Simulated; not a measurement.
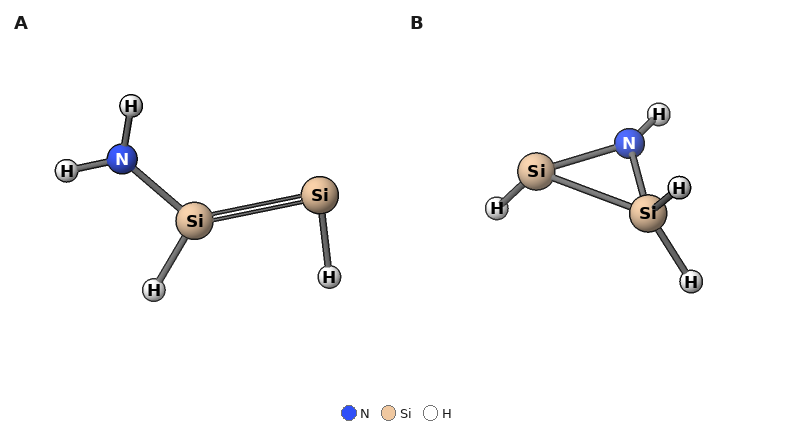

2 stationary structures of one formula. The species is neutral and a spin doublet. Geometries: PBE0-D4/def2-TZVP. Electronic energies: UHF-CCSD(T) (frozen core)/def2-TZVPP, without zero-point energy. No frequency run is at hand to confirm each as a minimum.

Question: Rank them by energy, lowest first.

Answer: B is lowest (C1); A lies 0.068 eV above it (Cs). A is `[H]/[Si]=[SiH]/N`, B is `N1[SiH][SiH2]1`.

Give E(B) − E(A) in eV at these levels too: ωB97M-V/def2-TZVPP; PBE-D4/def2-TZVPP; r2SCAN-D4/def2-TZVPP; PBE0-D4/def2-TZVPP; UHF-CCSD(T) (frozen core)/def2-TZVPP; B3LYP-D4/def2-TZVPP; PBE0-D4/def2-TZVP.

```
                               level  E(B) − E(A) (eV)
                  ωB97M-V/def2-TZVPP            −0.056
                   PBE-D4/def2-TZVPP            −0.009
                r2SCAN-D4/def2-TZVPP            −0.135
                  PBE0-D4/def2-TZVPP            −0.073
UHF-CCSD(T) (frozen core)/def2-TZVPP            −0.068
                 B3LYP-D4/def2-TZVPP            −0.021
                   PBE0-D4/def2-TZVP            −0.087
```

Run times: 14 timed runs behind this (inputs of 7 atoms) took 2.8 to 92 s of wall time each (median 8.3 s), on 2 threads of Arm Neoverse V1. For example: PBE-D4/def2-TZVPP (2 runs), 2.8 to 4.1 s each; CCSD(T)/def2-TZVPP (2 runs), 79 to 92 s each. Each time covers all that its run computed. The hosts were shared with other jobs. The program was a development build.
